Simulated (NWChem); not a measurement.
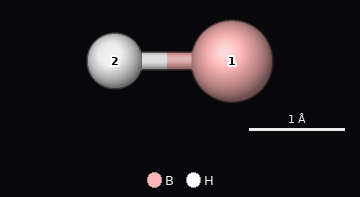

Figure 1. The structure (ball-and-stick view, seen at a tilt; atoms are numbered from 1 in the order of the input).

# BH (charge −1): single-point calculation

BH (borane(1)), charge −1, multiplicity 2, computed with M06-L/def2-TZVPPD, UKS (NWChem 7.3.0).

The run did not end well. The geometry is that of the parent species in another charge or spin state.

### The input
```python
from ase.io import read
from ase.calculators.nwchem import NWChem

system = read('bh.xyz')

calc = NWChem(
    label='bh',
    theory='dft',
    memory='2200 mb',
    basis='def2-TZVPPD',
    basispar='spherical bse',
    charge=-1,
    dft={'xc': 'm06-l', 'mult': '2', 'grid': 'xfine', 'convergence': 'energy 1e-08', 'iterations': '100', 'mulliken': None},
    task='energy',
)
system.calc = calc

print(f"energy = {system.get_potential_energy():.6f} eV")
```

### File bh.xyz
```
2
BH
B      0.000000     0.000000     0.000000
H      0.000000     0.000000     1.232400
```

### File bh.nwi
```
title "bh"

permanent_dir bh

scratch_dir bh

start bh

geometry units angstrom nocenter noautosym noautoz
  B  0.0000000000000000e+00 0.0000000000000000e+00 0.0000000000000000e+00
  H  0.0000000000000000e+00 0.0000000000000000e+00 1.2323999999999999e+00
end

charge -1

memory 2200 mb

basis spherical bse noprint
   * library def2-TZVPPD
end

dft
  xc m06-l
  mult 2
  grid xfine
  convergence energy 1e-08
  iterations 100
  mulliken
end

task dft energy
```

Run on 1 thread of Intel Xeon (Sapphire Rapids), 16 GiB of memory available, shared host.

Run as:
```bash
export ASE_NWCHEM_COMMAND="nwchem PREFIX.nwi > PREFIX.nwo"
python run.py
```

### Log
```
0:dft energy failed:Received an Error in Communication
--------------------------------------------------------------------------
MPI_ABORT was invoked on rank 0 in communicator MPI COMM 3 DUP FROM 0
  Proc: [[47432,0],0]
  Errorcode: -1

NOTE: invoking MPI_ABORT causes Open MPI to kill all MPI processes.
You may or may not see output from other processes, depending on
exactly when Open MPI kills them.
--------------------------------------------------------------------------
ase.calculators.calculator.CalculationFailed: Calculator "nwchem" failed with command "nwchem bh.nwi > bh.nwo" failed in . with error code 255
```

### What the run reported

```json
{"quantity": "outcome", "value": "not converged"}
{"quantity": "basis functions", "value": "54"}
{"quantity": "wall time", "value": "96 s"}
{"quantity": "peak memory", "value": "0.11 GiB"}
```

The run did not converge. Its last values are not results. Notes on the run: dft energy failed.
